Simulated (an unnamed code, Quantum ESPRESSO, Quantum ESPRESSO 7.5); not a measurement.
# Evanescent states of BeS, zinc blende type, lattice constant set to 4.653 Å

Wanted: the complex band structure of BeS, zinc blende type, lattice constant set to 4.653 Å, as for a tunnel barrier.

Main program and level: Quantum ESPRESSO 7.5; plane-wave DFT, LDA, GBRV ultrasoft pseudopotentials (cross-check by the unnamed code with PAW datasets).

The structure was built from a prototype and need not be the compound's stable phase.

## 1. The starting structure

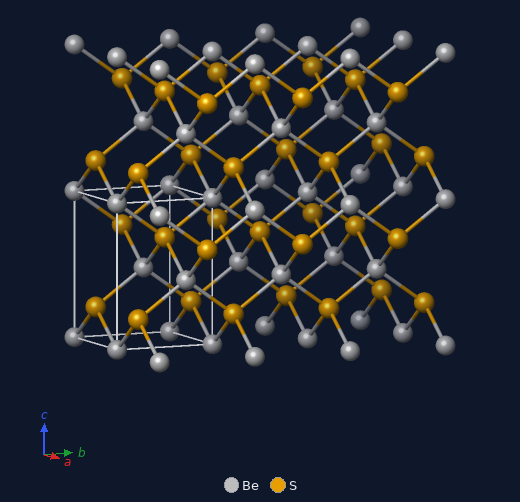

The starting structure, seen from the side, with the c axis up (beryllium light grey, sulfur orange). 2×3×2 cells are drawn. Some periodic images of atoms are drawn too.

## 2. Self-consistent run

pwcond needs a cell whose third axis lies along the current and stands perpendicular to the other two.

Contents of scf.in:

```
&control
  prefix = 'scf'
  outdir = './out'
  pseudo_dir = './pseudo'
  calculation = 'scf'
  tprnfor = .true.
/
&system
  ibrav = 0
  nat = 4
  ntyp = 2
  ecutwfc = 40
  ecutrho = 200
  occupations = 'fixed'
  nbnd = 14
/
&electrons
  conv_thr = 1e-09
  mixing_beta = 0.6
  electron_maxstep = 120
/
ATOMIC_SPECIES
  Be  9.0122  be_lda_v1.4.uspp.F.UPF
  S   32.0600  s_lda_v1.4.uspp.F.UPF
CELL_PARAMETERS angstrom
  3.29016785286101 0.00000000000000 0.00000000000000
  0.00000000000000 3.29016785286101 0.00000000000000
  0.00000000000000 0.00000000000000 4.65300000000000
ATOMIC_POSITIONS crystal
  Be  0.000000000000 0.000000000000 0.000000000000
  S   0.500000000000 0.000000000000 0.250000000000
  Be  0.500000000000 0.500000000000 0.500000000000
  S   0.000000000000 0.500000000000 0.750000000000
K_POINTS automatic
  8 8 6 0 0 0
```

On the command line:

```console
OMP_NUM_THREADS=1 mpirun -n 2 pw.x -nk 2 -in scf.in > scf.out
```

Log:

```text
Program PWSCF v.7.5 starts
[citation notice left out]

     Parallel version (MPI & OpenMP), running on       2 processor cores
     Number of MPI processes:                 2
     Threads/MPI process:                     1

     MPI processes distributed on     1 nodes
[...]
Current dimensions of program PWSCF are:
     Max number of different atomic species (ntypx) = 10
     Max number of k-points (npk) =  40000
     Max angular momentum in pseudopotentials (lmaxx) =  4
     Found identity + ( -0.5000 -0.5000 -0.5000) symmetry
     This is a supercell, fractional translations are disabled
     Message from routine setup:
     using ibrav=0 with symmetry is DISCOURAGED, use correct ibrav instead

     K-points division:     npool     =       2
     Subspace diagonalization in iterative solution of the eigenvalue problem:
     a serial algorithm will be used

     G-vector sticks info
     --------------------
     sticks:   dense  smooth     PW     G-vecs:    dense   smooth      PW
     Sum         609     489    149                16135    11587    2071

     Using Slab Decomposition

     bravais-lattice index     =            0
     lattice parameter (alat)  =       6.2175  a.u.
     unit-cell volume          =     339.9114 (a.u.)^3
     number of atoms/cell      =            4
     number of atomic types    =            2
     number of electrons       =        20.00
     number of Kohn-Sham states=           14
     kinetic-energy cutoff     =      40.0000  Ry
     charge density cutoff     =     200.0000  Ry
     scf convergence threshold =      1.0E-09
     mixing beta               =       0.6000
     number of iterations used =            8  plain     mixing
     Exchange-correlation=  SLA  PZ   NOGX NOGC
                           (   1   1   0   0   0   0   0)

     celldm(1)=   6.217516  celldm(2)=   0.000000  celldm(3)=   0.000000
     celldm(4)=   0.000000  celldm(5)=   0.000000  celldm(6)=   0.000000

     crystal axes: (cart. coord. in units of alat)
               a(1) = (   1.000000   0.000000   0.000000 )
               a(2) = (   0.000000   1.000000   0.000000 )
               a(3) = (   0.000000   0.000000   1.414214 )

     reciprocal axes: (cart. coord. in units 2 pi/alat)
               b(1) = (  1.000000  0.000000  0.000000 )
               b(2) = (  0.000000  1.000000  0.000000 )
               b(3) = (  0.000000  0.000000  0.707107 )

     PseudoPot. # 1 for Be read from file:
     ./pseudo/be_lda_v1.4.uspp.F.UPF
     Pseudo is Ultrasoft, Zval =  4.0
     Generated by new atomic code, or converted to UPF format
     Using radial grid of  769 points,  6 beta functions with:
                l(1) =   0
                l(2) =   0
                l(3) =   0
                l(4) =   1
                l(5) =   1
                l(6) =   2
     Q(r) pseudized with 10 coefficients,  rinner =    1.000   1.000   1.000
                                                       1.000   1.000

     PseudoPot. # 2 for S  read from file:
     ./pseudo/s_lda_v1.4.uspp.F.UPF
     Pseudo is Ultrasoft + core correction, Zval =  6.0
     Generated by new atomic code, or converted to UPF format
     Using radial grid of  907 points,  6 beta functions with:
                l(1) =   0
                l(2) =   0
                l(3) =   1
                l(4) =   1
                l(5) =   2
                l(6) =   2
     Q(r) pseudized with  8 coefficients,  rinner =    1.300   1.300   1.300
                                                       1.300   1.300

     atomic species   valence    mass     pseudopotential
     Be                4.00     9.01220     Be( 1.00)
     S                 6.00    32.06000     S ( 1.00)

      8 Sym. Ops. (no inversion) found

   Cartesian axes

     site n.     atom                  positions (alat units)
         1        Be     tau(   1) = (   0.0000000   0.0000000   0.0000000  )
         2        S      tau(   2) = (   0.5000000   0.0000000   0.3535534  )
         3        Be     tau(   3) = (   0.5000000   0.5000000   0.7071068  )
         4        S      tau(   4) = (   0.0000000   0.5000000   1.0606602  )

     number of k points=    60
                       cart. coord. in units 2pi/alat
        k(    1) = (   0.0000000   0.0000000   0.0000000), wk =   0.0052083
        k(    2) = (   0.0000000   0.0000000   0.1178511), wk =   0.0104167
        k(    3) = (   0.0000000   0.0000000   0.2357023), wk =   0.0104167
        k(    4) = (   0.0000000   0.0000000  -0.3535534), wk =   0.0052083
        k(    5) = (   0.0000000   0.1250000   0.0000000), wk =   0.0208333
        k(    6) = (   0.0000000   0.1250000   0.1178511), wk =   0.0416667
        k(    7) = (   0.0000000   0.1250000   0.2357023), wk =   0.0416667
        k(    8) = (   0.0000000   0.1250000  -0.3535534), wk =   0.0208333
        k(    9) = (   0.0000000   0.2500000   0.0000000), wk =   0.0208333
        k(   10) = (   0.0000000   0.2500000   0.1178511), wk =   0.0416667
[...]
k(   60) = (  -0.5000000  -0.5000000  -0.3535534), wk =   0.0052083

     Dense  grid:    16135 G-vectors     FFT dimensions: (  27,  27,  40)

     Smooth grid:    11587 G-vectors     FFT dimensions: (  25,  25,  36)

     Estimated max dynamical RAM per process >      45.99 MB

     Estimated total dynamical RAM >      88.05 MB

     Initial potential from superposition of free atoms

     starting charge      19.9996, renormalised to      20.0000
     Starting wfcs are   18 randomized atomic wfcs

     total cpu time spent up to now is        1.1 secs

     per-process dynamical memory:    27.0 Mb

     Self-consistent Calculation

     iteration #  1     ecut=    40.00 Ry     beta= 0.60
     Davidson diagonalization with overlap
     ethr =  1.00E-02,  avg # of iterations =  4.3

     Threshold (ethr) on eigenvalues was too large:
     Diagonalizing with lowered threshold

     Davidson diagonalization with overlap
     ethr =  5.31E-04,  avg # of iterations =  1.9

     total cpu time spent up to now is        2.3 secs

     total energy              =    -104.48235634 Ry
     estimated scf accuracy    <       0.10948362 Ry

     iteration #  2     ecut=    40.00 Ry     beta= 0.60
[...]
total energy              =    -104.48612661 Ry
     estimated scf accuracy    <       0.00836885 Ry

     iteration #  3     ecut=    40.00 Ry     beta= 0.60
[...]
total energy              =    -104.48812048 Ry
     estimated scf accuracy    <       0.00019365 Ry

     iteration #  4     ecut=    40.00 Ry     beta= 0.60
[...]
c_bands:  1 eigenvalues not converged
     c_bands:  1 eigenvalues not converged
[...]
total energy              =    -104.48828887 Ry
     estimated scf accuracy    <       0.00001113 Ry

     iteration #  5     ecut=    40.00 Ry     beta= 0.60
[...]
total energy              =    -104.48829592 Ry
     estimated scf accuracy    <       0.00000085 Ry

     iteration #  6     ecut=    40.00 Ry     beta= 0.60
[...]
total energy              =    -104.48829627 Ry
     estimated scf accuracy    <          7.8E-09 Ry

     iteration #  7     ecut=    40.00 Ry     beta= 0.60
[...]
total energy              =    -104.48829630 Ry
     estimated scf accuracy    <          3.4E-09 Ry

     iteration #  8     ecut=    40.00 Ry     beta= 0.60
[...]
End of self-consistent calculation

          k = 0.0000 0.0000 0.0000 (  1465 PWs)   bands (ev):

   -90.0418 -90.0417  -7.6872  -5.0269   1.1695   3.7408   3.7408   6.8751
     6.8751   6.8751   9.4730  11.5238  12.3087  12.3088

          k = 0.0000 0.0000 0.1179 (  1454 PWs)   bands (ev):

   -90.0417 -90.0415  -7.5628  -5.3068   1.5800   3.8784   3.8784   6.3745
     6.5084   6.5084   9.7150  11.6801  12.0655  12.8522

          k = 0.0000 0.0000 0.2357 (  1426 PWs)   bands (ev):

   -90.0414 -90.0412  -7.1996  -5.9436   2.5969   4.2827   4.2827   5.2279
     5.7256   5.7256  10.3343  11.6053  12.2345  14.1581

          k = 0.0000 0.0000-0.3536 (  1458 PWs)   bands (ev):

   -90.0417 -90.0416  -6.6329  -6.6329   3.8882   3.8882   4.9231   4.9231
     4.9231   4.9231  11.0271  11.0271  13.3766  13.3766

          k = 0.0000 0.1250 0.0000 (  1455 PWs)   bands (ev):

   -90.0417 -90.0416  -7.5476  -5.0073   1.3050   3.0736   3.8751   6.0175
     6.4496   6.8173  10.0811  12.2148  12.4568  12.4674

          k = 0.0000 0.1250 0.1179 (  1446 PWs)   bands (ev):

   -90.0416 -90.0414  -7.4258  -5.2643   1.5868   3.3311   4.0087   5.2395
     6.4916   6.6231  10.3010  12.3660  12.4995  12.7612

[...]
highest occupied, lowest unoccupied level (ev):     6.8751    9.4730

!    total energy              =    -104.48829630 Ry
     estimated scf accuracy    <          4.0E-10 Ry

     The total energy is the sum of the following terms:
     one-electron contribution =     -29.83959346 Ry
     hartree contribution      =      15.17094779 Ry
     xc contribution           =     -26.83567691 Ry
     ewald contribution        =     -62.98397372 Ry

     convergence has been achieved in   8 iterations

     Forces acting on atoms (cartesian axes, Ry/au):

     atom    1 type  1   force =     0.00000000    0.00000000    0.00000000
     atom    2 type  2   force =     0.00000000    0.00000000   -0.00000242
     atom    3 type  1   force =     0.00000000    0.00000000    0.00000000
     atom    4 type  2   force =     0.00000000    0.00000000    0.00000242

     Total force =     0.000003     Total SCF correction =     0.000004
     SCF correction compared to forces is large: reduce conv_thr to get better values

[...]
=------------------------------------------------------------------------------=
   JOB DONE.
=------------------------------------------------------------------------------=
```

The job ended after 8.8 s (2 MPI ranks of Intel Xeon Platinum 8375C at 2.90GHz (Ice Lake), shared host; peak memory 0.18 GiB).

Numbers from this step:

- free energy: -1421.6357 eV
- valence top, on the run's zero: 6.875 eV
- conduction bottom, on the run's zero: 9.473 eV
- gap by band count: 2.598 eV

The program's own clock; routines nest. Time by routine:

| routine | wall time (s) | calls |
| --- | --- | --- |
| PWSCF | 8.12 | 1 |
| electrons | 6.88 | 1 |
| c_bands | 5.71 | 9 |
| cegterg | 4.64 | 270 |
| h_psi | 3.42 | 1485 |
| vloc_psi | 2.59 | 1485 |
| fftw | 2.41 | 29224 |
| init_run | 0.95 | 1 |
| sum_band | 0.93 | 9 |
| calbec | 0.58 | 1875 |
| h_psi:calbec | 0.44 | 1485 |
| hinit0 | 0.38 | 1 |
| add_vuspsi | 0.34 | 1485 |
| init_us_2 | 0.33 | 600 |

The run needed 8 iterations to bring the estimated error under 1e-09 Ry.

[end of part 1 of 4]

[Logs are printed without paths, hosts, clocks, repeated set-up lines and the standing remarks that a program may print on its own settings, such as how far it seeks lower states.]

[Hosts, paths, dates, database ids (printed as entryN), source tags and the programs' standing remarks are cut or masked in the printed files.]

[Maps of the electrostatic potential energy from the unnamed code leave out the sawtooth potential of an applied field or a dipole correction, so their vacuum need not be flat; planar profiles and work functions include it.]
